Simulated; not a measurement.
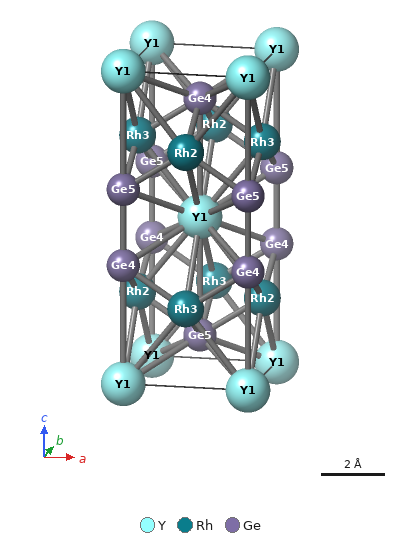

Fig. 1: The structure as given in the input (ball-and-stick view of the cell 2 times as large as that of the calculation, set on its symmetry axes, seen slightly off an axis; atoms are numbered from 1 in the order of the input).

**Single-point calculation, with input and output: YGe$_{2}$Rh$_{2}$ (part 1 of 2)**

The run: single-point calculation of YGe$_{2}$Rh$_{2}$ (I4/mmm, 5 atoms in the cell). Method and program: DFT, r2SCAN, plane waves, PAW, Ueff = 8 eV on Rh d, no spin polarisation.

The structure was built on a prototype by a generator; it need not be a known phase. Figures and captions count atoms from 1; the log counts them from 0 in places.

## Log
```
Y: projections on atomic orbitals take those of the free atom [Ar 3d10] 4s2 4p6 4d1 5s2, of charge +0.00 (hamiltonian.pseudopotentials.projection_atoms); the dataset's partial waves leave at most 3.7e-6 of an orbital's norm unspanned inside its sphere
Rh: projections on atomic orbitals take those of the free atom [Ar 3d10] 4s2 4p6 4d8 5s1, of charge +0.00 (hamiltonian.pseudopotentials.projection_atoms); the dataset's partial waves leave at most 8.9e-6 of an orbital's norm unspanned inside its sphere
Ge: projections on atomic orbitals take those of the free atom [Ar] 3d10 4s2 4p2, of charge +0.00 (hamiltonian.pseudopotentials.projection_atoms); the dataset's partial waves leave at most 1.2e-6 of an orbital's norm unspanned inside its sphere
Engine: dft, x86_64-unknown-linux-gnu
Pseudopotentials: kind: paw
Pseudopotential: Y, paw, valence charge 11, recommended cutoff 500 eV (meta_gga), Y.paw
Pseudopotential: Rh, paw, valence charge 17, recommended cutoff 500 eV (meta_gga), Rh.paw
Pseudopotential: Ge, paw, valence charge 14, recommended cutoff 500 eV (meta_gga), Ge.paw
Functional definition: r2SCAN
  parameter k0 = 0.174
  parameter k1 = 0.065
  parameter a1 = 4.9479
  exchange = r2scan_x(k0 = k0, k1 = k1, a1 = a1)
  correlation = r2scan_c
Crystal: 5 atoms, lattice volume = 85.915 Å³
Basis set: ecut = 500 eV, 2163 PW (Γ), exchange–correlation on 180×180×180 points (64 copies of the dense FFT grid, shifted against one another)
Bands: 44, of which v1, the nominal top of the filled ones, is band 37 counted from 1 (36 counted from 0)
Symmetry: 16 space group operations
Space group: I4/mmm (ITA 139), of the structure as read, at distance tolerance 4.4e-5 Å
k-points: 102 of 1000
Non-local potential: Y, projectors of the file, l = 0: 3, l = 1: 2, l = 2: 2, l = 3: 1
Non-local potential: Rh, projectors of the file, l = 0: 3, l = 1: 2, l = 2: 2, l = 3: 1
Non-local potential: Ge, projectors of the file, l = 0: 2, l = 1: 2, l = 2: 3, l = 3: 1
PAW form: soft (Blöchl's): semilocal exchange-correlation on the pseudo side does not see the compensation charge
PAW frozen core: Y, regenerated for the run's functional (the file was generated under x = pbe(κ = 0.804, μ = 0.2195149727645171), c = pbe(β = 0.06672455060314922))
PAW frozen core: Rh, regenerated for the run's functional (the file was generated under x = pbe(κ = 0.804, μ = 0.2195149727645171), c = pbe(β = 0.06672455060314922))
PAW frozen core: Ge, regenerated for the run's functional (the file was generated under x = pbe(κ = 0.804, μ = 0.2195149727645171), c = pbe(β = 0.06672455060314922))
PAW one-centre angular grid: Y, 590 points (default); XC on 160 Gauss nodes
PAW one-centre angular grid: Rh, 590 points (default); XC on 160 Gauss nodes
PAW one-centre angular grid: Ge, 590 points (default); XC on 160 Gauss nodes
Initial density: superposition of atomic densities (chi_scale 0.1, normalization cell, long waves kept (reshape's long-wave potential 0.00 eV rms))
Initial wavefunctions: pseudopotential atomic-orbital guess
Functional: x = r2scan, c = r2scan; τ floored in thin density (d = 2e-4 eV/Å³)
SCF iter   1: F=—  HF=-25291.627106 eV  |F-HF|=—  |Δ(HF+E_count)|=         —  Δρ=8.61e-2  dr2=8.30e0  dr2_τ=2.20e-1  ethr=3.10e-3  ⟨swp⟩=6.0  Hψ=14647  notcnv=0
preconditioner: auto → Resta (q_TF=auto, 2.655 Å⁻¹)  ε∞=4.1  [insulator: Δε(μ)=0.019 eV  Ē_g=16.905 eV  σ=0.005 eV  W_gap=0.90  n_scr=32 (ndim 8)  ℏωp=29.7 eV  f_vac=0.000  D(μ)=2.04/eV (n_scr^D=10)  ε∞_Penn≈4.1]
SCF iter   2: F=—  HF=-25290.973146 eV  |F-HF|=—  |Δ(HF+E_count)|=   6.54e-1  Δρ=3.78e-2  dr2=2.03e0  dr2_τ=4.15e-1  ethr=3.10e-3  ⟨swp⟩=3.0  Hψ=9770  notcnv=0  defer=162
preconditioner: auto → Kerker (q_TF=auto, 2.655 Å⁻¹)  [metal: Δε(μ)=0.006 eV  Ē_g=17.238 eV  σ=0.005 eV  W_gap=0.48  n_scr=32 (ndim 8)  ℏωp=29.7 eV  f_vac=0.000  D(μ)=4.11/eV (n_scr^D=32)]
SCF iter   3: F=—  HF=-25290.947860 eV  |F-HF|=—  |Δ(HF+E_count)|=   2.53e-2  Δρ=1.75e-2  dr2=2.37e-1  dr2_τ=6.43e-3  ethr=2.78e-3  ⟨swp⟩=2.0  Hψ=5911  notcnv=0  defer=161
SCF iter   4: F=—  HF=-25291.126438 eV  |F-HF|=—  |Δ(HF+E_count)|=   1.79e-1  Δρ=4.81e-3  dr2=1.50e-2  dr2_τ=2.20e-3  ethr=3.25e-4  ⟨swp⟩=2.5  Hψ=6565  notcnv=0  defer=161
SCF iter   5: F=—  HF=-25291.138826 eV  |F-HF|=—  |Δ(HF+E_count)|=   1.24e-2  Δρ=2.80e-3  dr2=4.91e-3  dr2_τ=1.88e-4  ethr=2.05e-5  ⟨swp⟩=2.0  Hψ=8486  notcnv=0  defer=167
SCF iter   6: F=—  HF=-25291.139204 eV  |F-HF|=—  |Δ(HF+E_count)|=   3.78e-4  Δρ=1.07e-3  dr2=7.07e-4  dr2_τ=3.50e-5  ethr=6.73e-6  ⟨swp⟩=2.1  Hψ=7749  notcnv=0  defer=167
SCF iter   7: F=—  HF=-25291.139932 eV  |F-HF|=—  |Δ(HF+E_count)|=   7.29e-4  Δρ=7.09e-4  dr2=3.12e-4  dr2_τ=8.78e-6  ethr=9.68e-7  ⟨swp⟩=2.4  Hψ=8725  notcnv=0  defer=167
SCF iter   8: F=—  HF=-25291.140304 eV  |F-HF|=—  |Δ(HF+E_count)|=   3.72e-4  Δρ=8.37e-4  dr2=7.11e-4  dr2_τ=2.30e-5  ethr=4.28e-7  ⟨swp⟩=3.0  Hψ=8384  notcnv=0  defer=167
SCF iter   9: F=—  HF=-25291.140131 eV  |F-HF|=—  |Δ(HF+E_count)|=   1.73e-4  Δρ=1.05e-3  dr2=1.15e-3  dr2_τ=5.26e-5  ethr=4.28e-7  ⟨swp⟩=3.0  Hψ=10308  notcnv=0  defer=167
SCF iter  10: F=—  HF=-25291.140323 eV  |F-HF|=—  |Δ(HF+E_count)|=   1.92e-4  Δρ=4.40e-4  dr2=1.69e-4  dr2_τ=2.29e-6  ethr=4.28e-7  ⟨swp⟩=2.0  Hψ=8471  notcnv=0  defer=164
SCF iter  11: F=—  HF=-25291.140367 eV  |F-HF|=—  |Δ(HF+E_count)|=   4.36e-5  Δρ=3.85e-5  dr2=1.11e-6  dr2_τ=1.91e-7  ethr=2.31e-7  ⟨swp⟩=2.0  Hψ=6331  notcnv=0  defer=164
SCF iter  12: F=—  HF=-25291.140479 eV  |F-HF|=—  |Δ(HF+E_count)|=   1.12e-4  Δρ=5.91e-6  dr2=2.62e-8  dr2_τ=3.12e-9  ethr=1.37e-10  ⟨swp⟩=12.4  Hψ=32245  notcnv=0
SCF iter  13: F=-25291.140479 eV  HF=-25291.140479 eV  |F-HF|=3.42e-9  |Δ(HF+E_count)|=   7.29e-9  Δρ=2.45e-6  dr2=7.84e-9  dr2_τ=4.15e-10  ethr=3.58e-11  ⟨swp⟩=5.0  Hψ=24525  notcnv=0
SCF 1 converged in 13 iterations: F = -25291.140479 eV  dr2 = 7.84e-9
  greatest PAW one-centre occupation: 1.002 electrons in one spin orbital (limit 2), on the Rh atom at site 2 (counted from 0), in its partial waves of l = 1
```

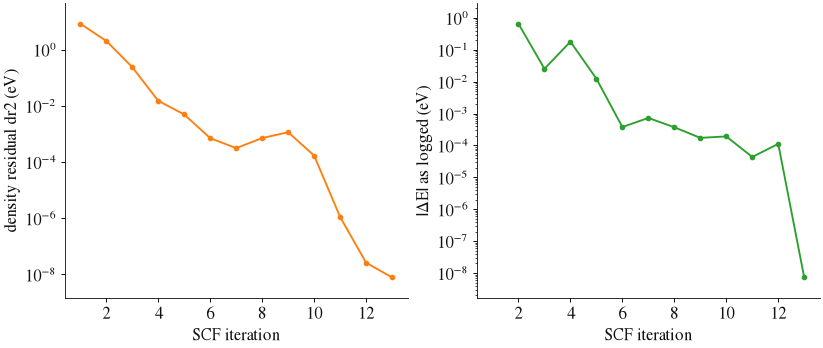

Fig. 2: Convergence of the self-consistent field: density residual dr2 and size of the energy change against the SCF iteration. The residual comes down, with one marked jump up, by a factor of about 2.5, at step 8.

```
SCF converged after 13 iterations
Free energy (F): -25291.140479 eV
Harris-Foulkes:  -25291.140479 eV  (|F-HF|=3.42e-9)
Internal energy: -25291.140398 eV  (E = F + TS)
E sigma→0 (E₀):  -25291.140438 eV
Entropy (-TS):   -0.000081 eV (-0.016 meV/atom)
Fermi energy:    15.306787 eV
--- Per-component energies (eV) ---
  E_band       = -612.771936
  E_kinetic    = 1692.695753
  E_local      = -9338.085705  (includes V_loc(G=0)·N_el)
  E_nonlocal   = 1610.949725
  E_hartree    = 3833.806666
  E_xc         = -745.222702
  E_vxc        = -995.329278  (∫ρ·V_xc dr)
  E_hubbard    = 8.794299  (on-site DFT+U / exact-exchange correction)
  E_vhub       = -52.019793  (the Hubbard potential's part of the band-sum identity)
  E_paw        = -14126.091520  (= ΣΔE_a)
  E_vpaw       = -1262.219511  (= ΣTr[D̂ρ^β])
  E_aug_tail   = 0.001331  (compensation charges beyond the density's cutoff)
  E_vtau       = 63.614682  (kinetic-family band-sum trace: ∫τ·v_τ [+ j·A + Jᵃ·Aᵃ] dr)
  E_ewald      = -8224.922841
  E_core_change = -3.065404  (= ΣΔE_core)
  E_smearing   = -0.000081  (= −TS)
  E_closure    = -0.000000  (closes the sum)
  Σ components = -25291.140479   (vs F -25291.140479, Δ=0.00e0)
--- Forces (eV/Å), atoms counted from 1 ---
  atom   1  Y     -0.00000000     0.00000000     0.00000000
  atom   2  Rh     0.00000000    -0.00000000     0.00000000
  atom   3  Rh    -0.00000000    -0.00000000    -0.00000000
  atom   4  Ge     0.00000000     0.00000000    -0.20329896
  atom   5  Ge    -0.00000000     0.00000000     0.20329896
  max |Σ_I F_I| component: 5.55e-17 eV/Å
--- Stress (GPa, compression-positive) ---
        2.642443       0.000000       0.000000
        0.000000       2.642443       0.000000
        0.000000      -0.000000       0.018688
  P = ⅓ Tr σ = 1.7679 GPa (17.679 kbar)
--- Band table (eV; the first three rows and the last of 102) ---
  k-point 0: bands = ["-63.2075", "-63.1732", "-30.5763", "-30.5763", "-30.3781", "-30.3781", "-30.3398", "-30.2914", "-29.2350", "-9.8517", "-9.7801", "-9.7801", "-9.7046", "-9.7009", "-9.6998", "-9.6835", "-9.6835", "-9.6802", "-9.6386", "-8.5238", "-8.5238", "-8.5039", "3.7188", "6.0101", "8.5594", "9.4313", "9.4313", "10.4189", "11.2495", "11.8206", "11.8206", "12.1182", "12.6971", "13.0440", "14.8108", "14.8108", "15.2208", "15.3359", "17.6536", "17.6536", "18.1970", "19.4417", "19.5480", "21.2281"]
  k-point 1: bands = ["-63.2056", "-63.1742", "-30.5791", "-30.5566", "-30.4008", "-30.3762", "-30.3376", "-30.2936", "-29.2341", "-9.8515", "-9.7813", "-9.7788", "-9.7048", "-9.7036", "-9.6993", "-9.6851", "-9.6845", "-9.6807", "-9.6370", "-8.5336", "-8.5301", "-8.5041", "3.8573", "6.0926", "8.7504", "9.2939", "9.5789", "10.5463", "10.6802", "11.7926", "12.0383", "12.3908", "12.5159", "12.9856", "13.8668", "14.8772", "15.0176", "15.8021", "16.3947", "18.0927", "18.7633", "19.5895", "20.2552", "20.8677"]
  k-point 2: bands = ["-63.2011", "-63.1779", "-30.5862", "-30.5039", "-30.4593", "-30.3713", "-30.3315", "-30.2994", "-29.2321", "-9.8509", "-9.7844", "-9.7777", "-9.7081", "-9.7050", "-9.6980", "-9.6888", "-9.6872", "-9.6825", "-9.6336", "-8.5567", "-8.5465", "-8.5027", "4.1855", "6.3035", "9.0508", "9.2484", "9.9936", "10.1693", "10.9040", "11.5230", "11.9525", "12.0933", "12.6240", "12.6684", "12.8655", "14.6525", "14.9224", "15.6150", "16.0752", "18.9378", "19.0541", "19.3234", "19.8541", "21.0692"]
  k-point 101: bands = ["-63.2071", "-63.1727", "-30.5763", "-30.5763", "-30.3781", "-30.3781", "-30.3433", "-30.2913", "-29.2293", "-9.8502", "-9.7779", "-9.7779", "-9.7121", "-9.6926", "-9.6921", "-9.6890", "-9.6868", "-9.6868", "-9.6381", "-8.5177", "-8.5177", "-8.5142", "4.1657", "5.6798", "8.1986", "9.4714", "9.4714", "10.2051", "10.4348", "11.5448", "11.6083", "11.6083", "12.6981", "14.7751", "14.7751", "15.3358", "15.7823", "16.6433", "18.0052", "18.6965", "18.6965", "19.3174", "19.4095", "20.8272"]
Occupation matrices written to [file]
```

## File rho_z.tsv
```
# z_ang	rho[e/angstrom^3]
# format = dft-planar-average/11
# lattice	-2.045731910	2.045731910	5.132324313
# lattice	2.045731910	-2.045731910	5.132324313
# lattice	2.045731910	2.045731910	-5.132324313
# sites	5
# site	39	0.000000000	0.000000000	0.000000000
# site	45	0.000000000	2.045731910	2.566162156
# site	45	2.045731910	0.000000000	2.566162156
# site	32	0.000000000	0.000000000	3.884896837
# site	32	0.000000000	0.000000000	6.379751789
0.000000	1.570625e0
0.130924	1.521414e0
0.261848	1.387190e0
0.392772	1.201884e0
0.523697	1.005157e0
0.654621	8.280434e-1
0.785545	6.862925e-1
0.916469	5.823998e-1
1.047393	5.121005e-1
1.178317	4.701706e-1
1.309241	4.530556e-1
1.440166	4.588405e-1
1.571090	4.862160e-1
1.702014	5.335725e-1
1.832938	5.984784e-1
1.963862	6.773936e-1
2.094786	7.654936e-1
2.225710	8.566683e-1
2.356635	9.439271e-1
2.487559	1.020384e0
2.618483	1.080570e0
2.749407	1.121344e0
2.880331	1.141714e0
3.011255	1.141714e0
3.142179	1.121344e0
3.273104	1.080570e0
3.404028	1.020384e0
3.534952	9.439271e-1
3.665876	8.566683e-1
```

Time and hardware: the run behind this (5 atoms in its input) needed 6.2 s on 8 threads of Intel Xeon 6975P-C (Granite Rapids), with a peak memory of 1.5 GiB. Command: `dft run input.yaml --threads 8 --pin off --max-ram 15360MiB --backend cpu --events-out ev --progress --plain --runs-dir out`. The host was shared with other jobs. The program was a development build.
